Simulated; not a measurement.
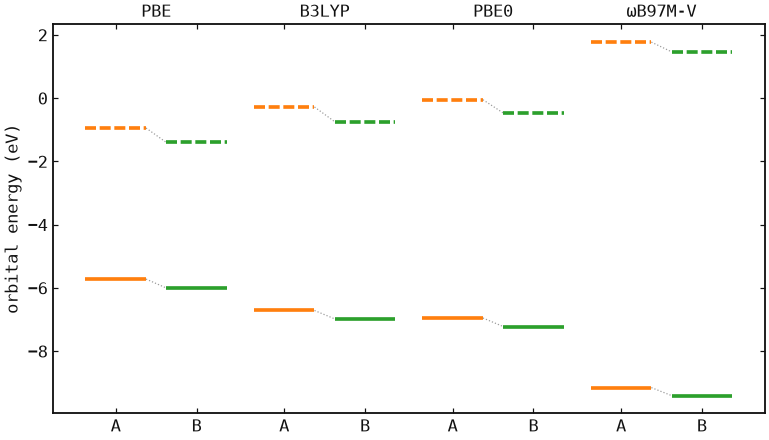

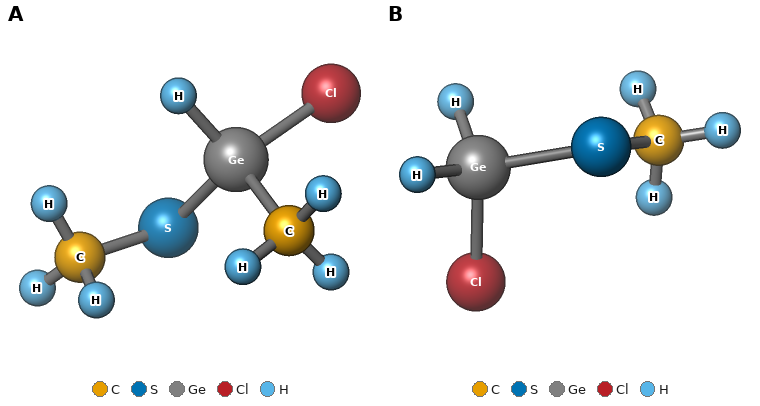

One change: A, C₂H₇ClGeS (SMILES C[S][Ge@@H]([CH3])[Cl]), becomes B, CH₅ClGeS (SMILES C[S][GeH2][Cl]). CH₃ on Ge is replaced by H. HOMO (solid) and LUMO (dashed) computed in def2-TZVPP at PBE0-D4/def2-TZVP geometries, both minima by their frequencies, gas phase. Empty levels above zero depend strongly on the basis.

Question: What does the change do to HOMO and LUMO?

Answer: PBE: the HOMO falls by 0.28 eV, the LUMO falls by 0.45 eV, and the separation goes from 4.77 to 4.60 eV. B3LYP: the HOMO falls by 0.27 eV, the LUMO falls by 0.47 eV, and the separation goes from 6.43 to 6.23 eV. PBE0: the HOMO falls by 0.27 eV, the LUMO falls by 0.42 eV, and the separation goes from 6.90 to 6.75 eV. ωB97M-V: the HOMO falls by 0.25 eV, the LUMO falls by 0.31 eV, and the separation goes from 10.92 to 10.87 eV.

Question: Do the functionals agree on the effect?

Answer: They agree on the direction for both levels; the HOMO shift lies between −0.28 and −0.25 eV and the LUMO shift between −0.47 and −0.31 eV, while the separations themselves differ by up to 6.3 eV between functionals.

Caveats: one conformer of each flexible molecule.
